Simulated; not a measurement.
**Nudged elastic band of SnNH$_{5}$S**

SnNH$_{5}$S, computed with RKS PBE0-D4/def2-SVP.

It belongs to a series of runs on one base structure; here: band between the two ends.

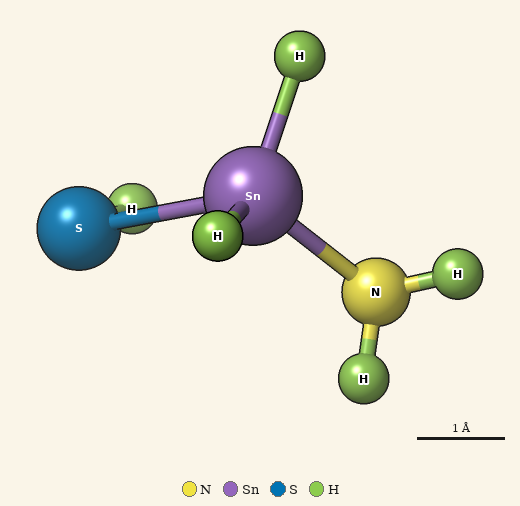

Fig. 1: The input geometry (ball-and-stick view, seen at a tilt). Sticks mark near contacts. Bond lengths as drawn: H–N 1.02 Å, H–S 1.35 Å, H–Sn 1.71 to 1.72 Å, N–Sn 2.04 Å and S–Sn 2.42 Å.

Input file:
```yaml
crystal:
  periodic: [false, false, false]
  atoms:
    - { symbol: "N", position_ang: [-1.129845, 0.397575, -0.776228] }
    - { symbol: Sn, position_ang: [0.543796, 0.358755, 0.38962] }
    - { symbol: S, position_ang: [1.224595, -1.961503, 0.431309] }
    - { symbol: H, position_ang: [-1.638828, 1.278586, -0.727065] }
    - { symbol: H, position_ang: [-0.944217, 0.199189, -1.757563] }
    - { symbol: H, position_ang: [0.049849, 0.923174, 1.929503] }
    - { symbol: H, position_ang: [1.91742, 1.196232, -0.214042] }
    - { symbol: H, position_ang: [-0.02277, -2.392019, 0.724465] }
basis:
  gaussian: { orbitals: def2-SVP }
hamiltonian:
  xc: pbe0
  dispersion: d4
neb:
  order_check: false
  images: 7
  f_tol: 0.05
  max_iterations: 60
  initial_path: idpp
  spring: 20.0
  final_atoms:
    - { symbol: "N", position_ang: [-0.96124824, 0.38054653, -0.97746431] }
    - { symbol: Sn, position_ang: [0.51249955, 0.35939594, 0.4305699] }
    - { symbol: S, position_ang: [0.55129093, -1.90799064, 1.27269222] }
    - { symbol: H, position_ang: [-1.90020774, 0.30388448, -0.59124698] }
    - { symbol: H, position_ang: [-0.93741193, 1.1996825, -1.58221739] }
    - { symbol: H, position_ang: [0.25501477, 1.33057715, 1.82436257] }
    - { symbol: H, position_ang: [1.94903268, 0.77222547, -0.40571149] }
    - { symbol: H, position_ang: [0.53102998, -2.43833241, 0.02901448] }
```

Run as:
```bash
dft run input.yaml --threads 1 --pin off --max-ram 2048MiB --backend cpu --events-out ev --progress --plain --runs-dir out
```

The program's output:
```
Engine: dft, aarch64-unknown-linux-gnu
Functional definition: PBE0
  parameter a = 0.25
  parameter kappa = 0.804
  parameter beta = 0.06672455060314922
  exchange = (1 - a)*pbe_x(kappa = kappa, mu = beta*pi^2/3) + a*exact_x
  correlation = pbe_c(beta = beta)
971 factors; integrals over basis functions are off by at most 3.4e-4 eV
mean field evaluation 1: about -18222.7537 eV, gradient 5.2e1 eV
mean field evaluation 2: about -18207.8298 eV, gradient 8.9e1 eV
mean field evaluation 4: about -18228.3993 eV, gradient 4.0e0 eV
mean field evaluation 8: about -18228.4724 eV, gradient 5.3e-2 eV
mean field -18228.47243007 eV, -669.8840061026 hartree, gradient 1.8e-5 eV, S^2 0.000000; 0 other end points of the search recorded, 0 dependent functions left out
the calculation of the forces begins
reference -18228.47245915 eV, -669.8840071714 hartree; 25, 25 occupied and 58, 58 virtual orbitals, 971 factors
971 factors; integrals over basis functions are off by at most 6.2e-4 eV
mean field evaluation 16: about -18222.7553 eV, gradient 5.2e1 eV
mean field -18228.47256998 eV, -669.8840112443 hartree, gradient 1.8e-5 eV, S^2 0.000000; 0 other end points of the search recorded, 0 dependent functions left out
[... from here on the field's lines of each further geometry are left out, up to the last ...]
NEB iter   1: max|band force component| = 1.303e0 eV/Å  barrier→ = 0.1360 eV  barrier← = 0.1361 eV  Δτ_max = 0.1974 Å  (225 SCF iters)
NEB iter   2: max|band force component| = 5.854e-1 eV/Å  barrier→ = 0.0827 eV  barrier← = 0.0828 eV  Δτ_max = 0.1096 Å  (194 SCF iters)
NEB iter   3: max|band force component| = 2.197e-1 eV/Å  barrier→ = 0.0336 eV  barrier← = 0.0337 eV  CI = image 4  Δτ_max = 0.0697 Å  (196 SCF iters)
NEB iter   4: max|band force component| = 9.009e-2 eV/Å  barrier→ = 0.0206 eV  barrier← = 0.0207 eV  CI = image 4  Δτ_max = 0.0127 Å  (203 SCF iters)
NEB iter   5: max|band force component| = 6.394e-2 eV/Å  barrier→ = 0.0202 eV  barrier← = 0.0203 eV  CI = image 4  Δτ_max = 0.0492 Å  (167 SCF iters)
the calculation of the forces begins
reference -18228.46924650 eV, -669.8838891086 hartree; 25, 25 occupied and 58, 58 virtual orbitals, 971 factors
971 factors; integrals over basis functions are off by at most 3.6e-4 eV
mean field evaluation 480: about -18207.7659 eV, gradient 8.9e1 eV
mean field -18228.45163902 eV, -669.8832420456 hartree, gradient 1.4e-5 eV, S^2 0.000000; 1 other end points of the search recorded, 0 dependent functions left out
the calculation of the forces begins
reference -18228.45166750 eV, -669.8832430925 hartree; 25, 25 occupied and 58, 58 virtual orbitals, 971 factors
NEB iter   6: max|band force component| = 4.658e-2 eV/Å  barrier→ = 0.0200 eV  barrier← = 0.0201 eV  CI = image 4  Δτ_max = 0.0000 Å  (373 SCF iters)
```

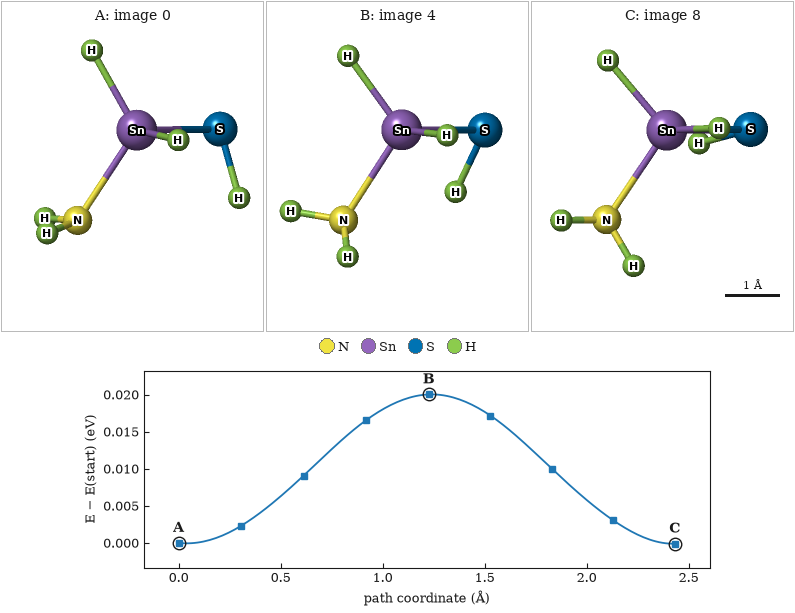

Fig. 2: Images of the last band (counted from 0; ball-and-stick, seen at a tilt) above the energy along the path; the line is a cubic interpolation that uses the forces. The highest image is number 4, 0.020 eV above the start and 0.020 eV above the end (the climbing image); start and end have the same energy. The path is 2.43 Å long. The band converged in 6 iterations.

```
Total energy: -18228.59126332 eV, -669.8883731441 hartree
Atom 0 at    -1.055302     0.269748    -0.773108 Å, force    -0.005429    -0.003569    -0.003199 eV/Å
Atom 1 at     0.627563     0.366227     0.374004 Å, force     0.002489     0.004647     0.001587 eV/Å
Atom 2 at     0.996165    -1.945593     1.007025 Å, force    -0.000063    -0.000953    -0.001212 eV/Å
Atom 3 at    -1.841536     0.795699    -0.398508 Å, force    -0.000574     0.002379     0.002503 eV/Å
Atom 4 at    -0.915012     0.557478    -1.738835 Å, force     0.002613     0.001293    -0.002027 eV/Å
Atom 5 at     0.341641     1.315342     1.772798 Å, force    -0.000263    -0.001109     0.000109 eV/Å
Atom 6 at     1.954789     0.933937    -0.551036 Å, force     0.000054    -0.001211     0.000198 eV/Å
Atom 7 at    -0.108309    -2.292850     0.307659 Å, force     0.001173    -0.001475     0.002040 eV/Å
Dipole moment:    -0.227150     0.500161    -0.241402 e Å
this run last wrote the band of iteration 6 to [file]
```

The last band as extended XYZ (Å, eV, eV/Å):
```
8
Properties=species:S:1:pos:R:3:forces:R:3 image=0 energy=-18228.61126
N    -1.1298    0.3976   -0.7762    0.0125   0.0081   0.0147
Sn    0.5438    0.3588    0.3896   -0.0039  -0.0058  -0.0112
S     1.2246   -1.9615    0.4313    0.0009  -0.0060   0.0038
H    -1.6388    1.2786   -0.7271   -0.0058  -0.0018  -0.0023
H    -0.9442    0.1992   -1.7576   -0.0010   0.0010  -0.0005
H     0.0498    0.9232    1.9295   -0.0041   0.0004  -0.0051
H     1.9174    1.1962   -0.2140   -0.0003   0.0019   0.0014
H    -0.0228   -2.3920    0.7245    0.0016   0.0023  -0.0009
8
Properties=species:S:1:pos:R:3:forces:R:3 image=1 energy=-18228.60894
N    -1.1039    0.3556   -0.7738   -0.0027   0.0042   0.0015
Sn    0.5741    0.3596    0.3819    0.0057  -0.0062  -0.0060
S     1.2061   -1.9705    0.5595   -0.0027   0.0018  -0.0041
H    -1.7093    1.1585   -0.6144    0.0036   0.0074  -0.0075
H    -0.9245    0.2886   -1.7735   -0.0047  -0.0081   0.0057
H     0.0968    1.0269    1.8861   -0.0028  -0.0063   0.0009
H     1.9461    1.1465   -0.2870   -0.0009   0.0035   0.0048
H    -0.0855   -2.3651    0.6210    0.0045   0.0036   0.0047
8
Properties=species:S:1:pos:R:3:forces:R:3 image=2 energy=-18228.60217
N    -1.0849    0.3137   -0.7644    0.0237  -0.0186   0.0430
Sn    0.5997    0.3647    0.3821   -0.0002  -0.0040  -0.0094
S     1.1580   -1.9704    0.7049   -0.0032  -0.0062  -0.0097
H    -1.7564    1.0403   -0.5273   -0.0074   0.0242  -0.0263
H    -0.9122    0.3505   -1.7661   -0.0170   0.0006  -0.0123
H     0.1668    1.1313    1.8525   -0.0061  -0.0062  -0.0007
H     1.9579    1.0957   -0.3702    0.0019   0.0053   0.0066
H    -0.1289   -2.3257    0.4885    0.0082   0.0050   0.0088
8
Properties=species:S:1:pos:R:3:forces:R:3 image=3 energy=-18228.59469
N    -1.0677    0.2810   -0.7646    0.0127  -0.0066   0.0236
Sn    0.6179    0.3667    0.3798   -0.0007   0.0028  -0.0080
S     1.0873   -1.9634    0.8549   -0.0032  -0.0084  -0.0061
H    -1.8020    0.9132   -0.4539    0.0001   0.0155  -0.0182
H    -0.9065    0.4429   -1.7560   -0.0137  -0.0026  -0.0026
H     0.2484    1.2290    1.8144   -0.0053  -0.0057   0.0004
H     1.9600    1.0259   -0.4603    0.0020   0.0041   0.0034
H    -0.1374   -2.2952    0.3856    0.0081   0.0010   0.0076
8
Properties=species:S:1:pos:R:3:forces:R:3 image=4 energy=-18228.59123
N    -1.0553    0.2697   -0.7731   -0.0054  -0.0036  -0.0032
Sn    0.6276    0.3662    0.3740    0.0025   0.0046   0.0016
S     0.9962   -1.9456    1.0070   -0.0001  -0.0010  -0.0012
H    -1.8415    0.7957   -0.3985   -0.0006   0.0024   0.0025
H    -0.9150    0.5575   -1.7388    0.0026   0.0013  -0.0020
H     0.3416    1.3153    1.7728   -0.0003  -0.0011   0.0001
H     1.9548    0.9339   -0.5510    0.0001  -0.0012   0.0002
H    -0.1083   -2.2929    0.3077    0.0012  -0.0015   0.0020
8
Properties=species:S:1:pos:R:3:forces:R:3 image=5 energy=-18228.59408
N    -1.0494    0.2756   -0.7898    0.0200  -0.0089   0.0052
Sn    0.6299    0.3639    0.3634   -0.0047   0.0040   0.0016
S     0.8906   -1.9167    1.1425   -0.0067  -0.0065   0.0012
H    -1.8726    0.6899   -0.3586   -0.0079  -0.0047  -0.0097
H    -0.9318    0.6881   -1.7125   -0.0112   0.0185   0.0019
H     0.4402    1.3845    1.7286    0.0035   0.0034  -0.0010
H     1.9457    0.8293   -0.6318   -0.0015  -0.0059  -0.0034
H    -0.0527   -2.3145    0.2582    0.0084   0.0002   0.0041
8
Properties=species:S:1:pos:R:3:forces:R:3 image=6 energy=-18228.60124
N    -1.0492    0.3016   -0.8129    0.0472  -0.0255   0.0158
Sn    0.6262    0.3590    0.3468   -0.0080  -0.0012   0.0037
S     0.7799   -1.8808    1.2574   -0.0108  -0.0053   0.0023
H    -1.8979    0.5992   -0.3377   -0.0190   0.0014  -0.0143
H    -0.9608    0.8329   -1.6760   -0.0243   0.0296  -0.0041
H     0.5328    1.4327    1.6822    0.0068   0.0039  -0.0024
H     1.9369    0.7168   -0.6980   -0.0035  -0.0067  -0.0043
H     0.0322   -2.3615    0.2381    0.0115   0.0038   0.0032
8
Properties=species:S:1:pos:R:3:forces:R:3 image=7 energy=-18228.60821
N    -1.0579    0.3405   -0.8352    0.0071  -0.0007  -0.0034
Sn    0.6164    0.3505    0.3257   -0.0039  -0.0045   0.0094
S     0.6659   -1.8422    1.3512   -0.0053   0.0029  -0.0007
H    -1.9196    0.5404   -0.3319   -0.0001  -0.0082  -0.0060
H    -1.0028    0.9708   -1.6328   -0.0083   0.0119   0.0049
H     0.6134    1.4622    1.6343    0.0050   0.0025  -0.0034
H     1.9256    0.5999   -0.7513   -0.0014  -0.0070  -0.0017
H     0.1590   -2.4219    0.2400    0.0070   0.0032   0.0010
8
Properties=species:S:1:pos:R:3:forces:R:3 image=8 energy=-18228.61136
N    -1.0036    0.3748   -0.9363   -0.0086   0.0010  -0.0008
Sn    0.5665    0.3524    0.3634    0.0006   0.0005   0.0060
S     0.5139   -1.8409    1.3824   -0.0007  -0.0045  -0.0141
H    -1.9140    0.3972   -0.4810    0.0056  -0.0018  -0.0007
H    -0.9694    1.1415   -1.6058    0.0017   0.0010  -0.0005
H     0.4807    1.4433    1.6881   -0.0009  -0.0001  -0.0008
H     1.9612    0.5933   -0.6011    0.0009  -0.0017  -0.0015
H     0.3646   -2.4615    0.1903    0.0014   0.0057   0.0124
```

Key numbers:

```tsv
quantity	value
outcome	converged
highest image above the start	0.020 eV
highest image above the end	0.020 eV
hardware	1 thread of Arm Neoverse V1, 24 GiB of memory available, shared host
wall time	3 min
peak memory	0.17 GiB
```

Whether the highest image is a saddle point, and of what order, was not checked.
